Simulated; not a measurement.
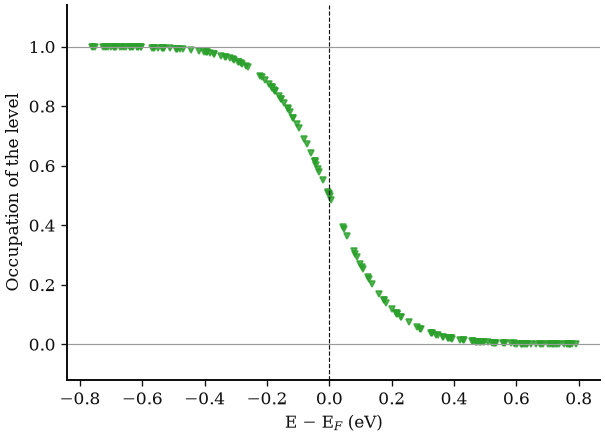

Occupations of the one-electron levels of the k mesh against their energy, from a run on ZrH₂, space group P6/mmm (No. 191), 3 atoms in the cell, with the program.

Question: Name the smearing function and its width.

Answer: Fermi-Dirac smearing with a width of 0.1 eV. The occupations stay between 0 and 1 and have long exponential tails; the slope at the Fermi level is 1/(4 × width).

The run behind this (3 atoms in its input) took 25 s on one thread of Arm Neoverse V1. The host was shared, so the time is rough. The program was a development build.
